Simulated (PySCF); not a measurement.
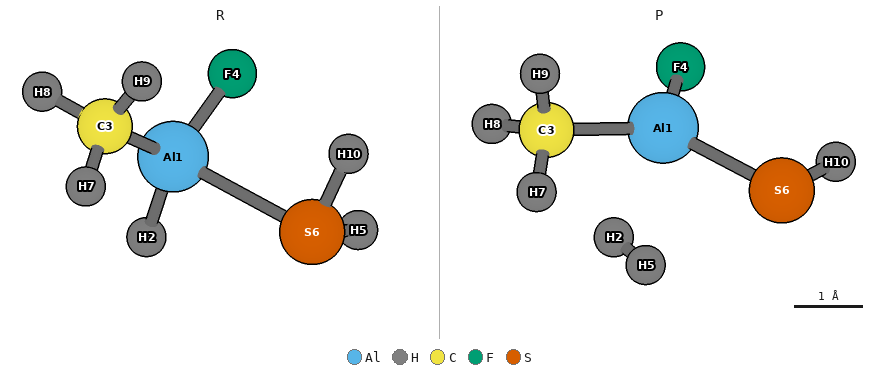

Reactant (R) and product (P) of one elementary step of CH₆AlFS. The picture is a ball-and-stick view, seen from a free direction.

Stationary points at PBE0-D4/def2-TZVP, single-point energies with CCSD(T)/CBS (def2-TZVPP where no basis is named; PySCF 2.14.0). The energies are electronic, without zero-point or thermal terms, and both ends are the minima reached downhill from the saddle, with any fragments still in contact. CCSD(T)/CBS stands for a frozen-core estimate: MP2 correlation extrapolated from def2-TZVPP and def2-QZVPP, CCSD(T) minus MP2 from the smaller set.

R:
```xyz
10

Al   -0.1504   -0.8537   -0.0173
H    -1.0836   -1.7325   -0.9575
C     1.4866    0.0089   -0.6393
F    -0.2433   -1.2232    1.6141
H    -2.6423    0.4760    0.8558
S    -1.7174    1.1671    0.1677
H     1.3497    0.4857   -1.6148
H     2.2875   -0.7285   -0.7570
H     1.8553    0.7674    0.0577
H    -1.1423    1.6328    1.2905
```

P:
```xyz
10

Al   -0.0249    0.1097    0.6051
H    -1.3348   -1.4975   -0.7121
C     1.4351    0.0493   -0.6602
F    -0.2165   -1.0712    1.7480
H    -1.7138   -0.8572   -0.8277
S    -1.3427    1.8426    0.7805
H     1.1944    0.5962   -1.5756
H     1.6889   -0.9786   -0.9308
H     2.3337    0.5064   -0.2352
H    -2.0195    1.3003    1.8081
```

> Predict the saddle point between them and the barrier.

Counted by bonded pieces, R holds CH₆AlFS and P holds CH₄AlFS + H₂. From R over the saddle to P, a bond forms: H2–H5 (3.26 → 1.19 → 0.75 Å). Bonds break: Al1–H2 (1.59 → 1.70 → 2.46 Å), H5–S6 (1.34 → 1.58 → 3.16 Å). Bonds that stay but change much: Al1–S6 (2.56 → 2.41 → 2.18 Å). The saddle has one imaginary mode, 917i cm⁻¹. With CCSD(T)/CBS the barrier is 64.4 kJ/mol from R and 120.5 kJ/mol from P, and P lies 56.1 kJ/mol below R.

Saddle geometry:

```xyz
10

Al   -0.0650   -0.4073    0.3528
H    -1.3903   -1.0447   -0.4993
C     1.5087   -0.0482   -0.7138
F    -0.0423   -1.0592    1.8767
H    -1.7829    0.0487   -0.2380
S    -1.5872    1.4582    0.4390
H     1.2461    0.4241   -1.6642
H     2.0535   -0.9689   -0.9396
H     2.1925    0.6204   -0.1839
H    -2.1330    0.9768    1.5702
```

The saddle point in the same view, with dashed sticks for the bonds that form or break:

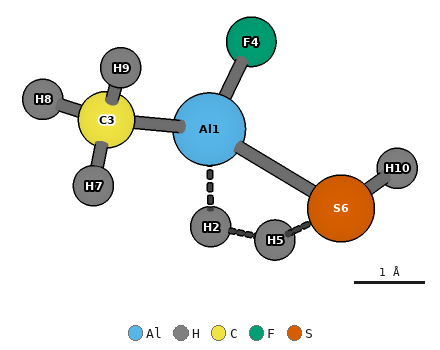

Cost: 3 of the runs behind this (PBE0-D4/def2-TZVP vibrational analysis; inputs of 10 atoms) needed 7.2 to 8.5 min of wall time each, on 4 threads of Intel Xeon at 2.5 GHz. The hosts were shared with other jobs.
